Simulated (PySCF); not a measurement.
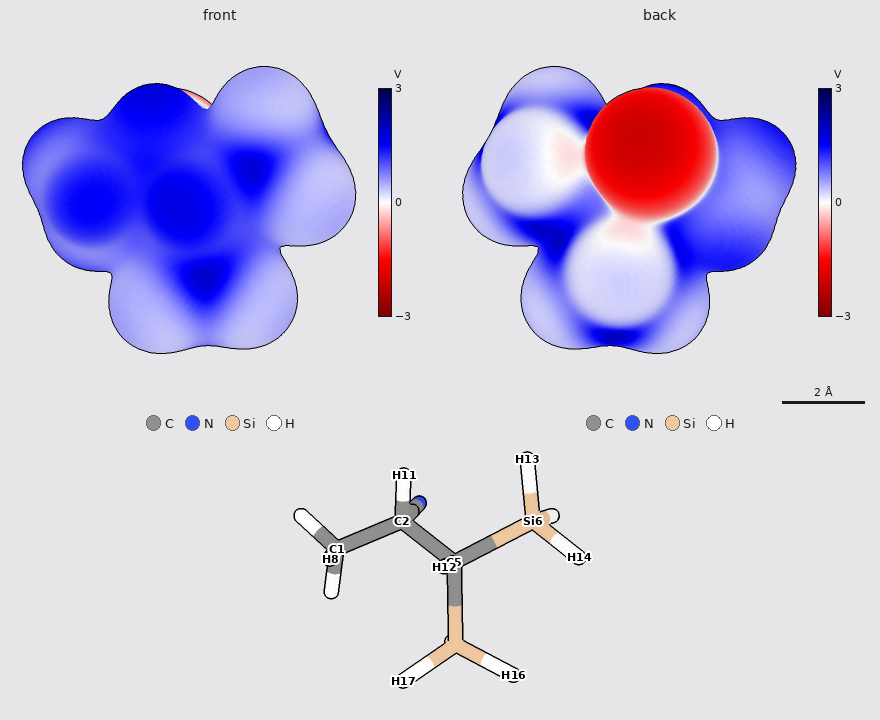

C4H11NSi2. The electrostatic potential painted on the density surface at 0.004 e/bohr³, seen from the front and from behind; red is negative and blue positive. The bare structure is drawn below in the same view.

Geometry: GFN2-xTB.

These are results of PBE0/def2-SVPD, SCF density, gas phase in PySCF 2.14.0, not measurements.

```yaml
atoms:
  - { symbol: C, position_ang: [-1.4856, -1.1613, 1.0277] }
  - { symbol: C, position_ang: [-0.9571, 0.1662, 0.4727] }
  - { symbol: C, position_ang: [-1.5975, 0.4326, -0.7920] }
  - { symbol: N, position_ang: [-2.1132, 0.6356, -1.7925] }
  - { symbol: C, position_ang: [0.5748, 0.1928, 0.3217] }
  - { symbol: Si, position_ang: [1.1746, 1.9305, -0.2013] }
  - { symbol: Si, position_ang: [1.2462, -1.1873, -0.8174] }
  - { symbol: H, position_ang: [-0.9711, -1.4031, 1.9555] }
  - { symbol: H, position_ang: [-1.3185, -1.9672, 0.3165] }
  - { symbol: H, position_ang: [-2.5537, -1.0946, 1.2291] }
  - { symbol: H, position_ang: [-1.2607, 0.9739, 1.1552] }
  - { symbol: H, position_ang: [0.9833, 0.0089, 1.3225] }
  - { symbol: H, position_ang: [0.6214, 2.9088, 0.7437] }
  - { symbol: H, position_ang: [2.6340, 1.9544, -0.1165] }
  - { symbol: H, position_ang: [0.7263, 2.2411, -1.5545] }
  - { symbol: H, position_ang: [2.6571, -0.9155, -1.0894] }
  - { symbol: H, position_ang: [1.1586, -2.4853, -0.1374] }
  - { symbol: H, position_ang: [0.4725, -1.2241, -2.0552] }
```

### Where is the surface potential most negative and most positive?

The most negative region (about −2.1 V, or −48 kcal/mol for a unit charge) lies over N4, the most positive (about +1.9 V, or +44 kcal/mol for a unit charge) over Si6 and Si7. N4 is a likely acceptor of a hydrogen bond.

### How polar is the molecule by this calculation?

Its dipole moment is 3.94 D.

The TDDFT PBE0/def2-SVPD run behind this (18 atoms in its input) took 88 s on one thread of Intel Xeon at 2.7 GHz, with a peak memory of 0.95 GiB. The host was shared, so the time is rough.
